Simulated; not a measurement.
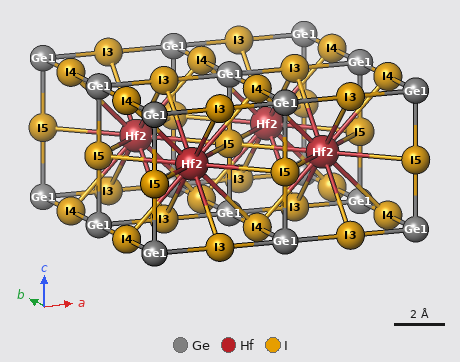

Solid HfGeI₃ (a generated structure, set up in Pm-3m), before the relaxation. The picture is a ball-and-stick view of the cell of the calculation, repeated 2 × 2 × 1 with one cell outlined, seen slightly off an axis.

The start is a swapped structure.

Level of theory: DFT, PAW plane waves, r2SCAN.

The input:
```yaml
crystal:
  lattice:
    - [5.685211, 0.0, 0.0]
    - [0.0, 5.685211, 0.0]
    - [0.0, 0.0, 5.685211]
  atoms:
    - { symbol: Ge, position: [0.0, 0.0, 0.0] }
    - { symbol: Hf, position: [0.5, 0.5, 0.5] }
    - { symbol: I, position: [0.5, 0.0, 0.0] }
    - { symbol: I, position: [0.0, 0.5, 0.0] }
    - { symbol: I, position: [0.0, 0.0, 0.5] }
  symmetry: { tolerance: 0.0003 }
kpoints:
  mp_grid: { grid: [6, 6, 6], shift: [0, 0, 0] }
magnetization:
  spin_polarized: false
scf:
  occupations: { method: fermi_dirac }
  lower_state_search: "off"
hamiltonian:
  pseudopotentials: { kind: paw }
  xc: r2scan
basis:
  ecutwfc: 500
  fft_grid_basis: typed
relax:
  max_steps: 80
  cell: { p_target: 0.0 }
output:
  forces: true
  stress: true
  eigenvalues: true
  bader: true
  populations: true
  elf: true
  write_potential: true
  volumetric_format: npy
  dos:
    e_range: [-12, 8]
    de: 0.05
    projected: { site_lists: { Ge: [Ge], Hf: [Hf], I: [I] } }
checkpoint:
  read: saved_state
```

Run as
```bash
dft run input.yaml --threads 2 --pin off --max-ram 2560MiB --backend cpu --events-out ev --progress --plain --runs-dir out
```

What does the optimiser find from here?

Answer. No atom moves by more than 0.005 Å relative to the cell. Cell: a = b = c 5.685 → 5.732 Å (+0.8 %). Volume +2.5 %. Among the contacts that change: Hf2–I3 4.020 → 4.053 Å, Ge1–I3 2.843 → 2.866 Å. The space group stays Pm-3m (No. 221). The energy falls by 7.8 meV per cell of the calculation in 2 accepted moves (3 points after the start). All forces vanish by symmetry, so only the cell relaxes. Pressure: 0.54 GPa at the start and 0.01 GPa at the end. At 1 point the geometry stayed and the basis and grid were re-selected for the new cell (energy shift of 0.7 meV per cell of the calculation at most each time).

History of the run:

```tsv
step	E − E(0), meV/atom	pressure, GPa	volume, Å³/atom	note
0	0.00	0.54	36.751	
1	-1.18	0.23	37.270	
2	-1.41	0.01	37.664	
3	-1.55	0.01	37.664	same geometry, new basis
```

The structure at the end:

```xyz
5
Lattice="5.7319 0.0000 0.0000 0.0000 5.7319 0.0000 0.0000 0.0000 5.7319" Properties=species:S:1:pos:R:3 pbc="T T T"
Ge    5.7319    5.7319    5.7319
Hf    2.8660    2.8660    2.8660
I     2.8660    5.7319    5.7319
I     5.7319    2.8660    5.7319
I     5.7319    5.7319    2.8660
```

Limits of the set-up: an odd number of electrons was run without spin polarisation, which fails if the electron would localise.

Run time: the run behind this (5 atoms in its input) needed 78 s of wall time on 2 threads of Arm Neoverse V2, with a peak memory of 1.1 GiB. The host was shared, so the time is rough. The program was a development build.
